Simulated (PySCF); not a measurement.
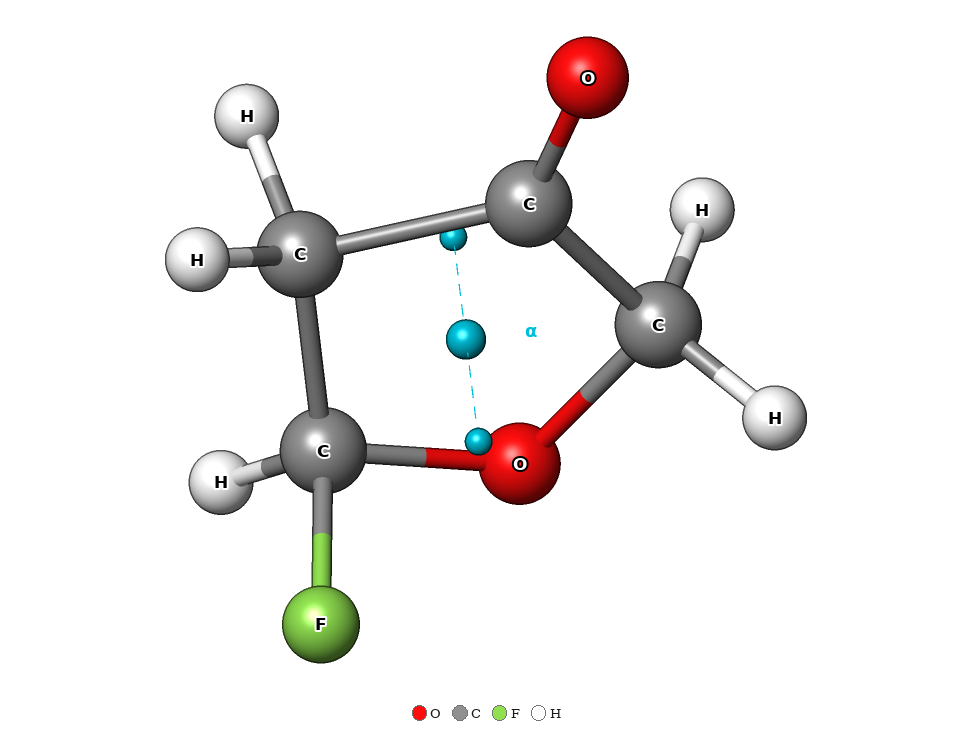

The small points mark where nucleus-independent chemical shifts (NICS) were computed: at the centre of each lettered ring and 1 Å above and below it. Geometry: a frame of a GFN2-xTB molecular-dynamics simulation, not a minimum. Level of theory: GIAO PBE0/pcSseg-1 NMR shielding, non-relativistic, gas phase (PySCF 2.14.0).

Give NICS(0), NICS(1) and the out-of-plane component NICS(1)zz for each ring (means of the two sides).

| ring | members | NICS(0) | NICS(1) | NICS(1)zz |
| --- | --- | --- | --- | --- |
| α | C4O | −0.1 | −1.8 | −3.7 |

Values in ppm.

What do the values say about the ring currents?

Answer. Ring α: weak, as in a non-aromatic ring. NICS is one index among several.

The PBE0/pcSseg-1 NMR shielding run behind this (12 atoms in its input) took 14 s on one thread (processor not recorded).
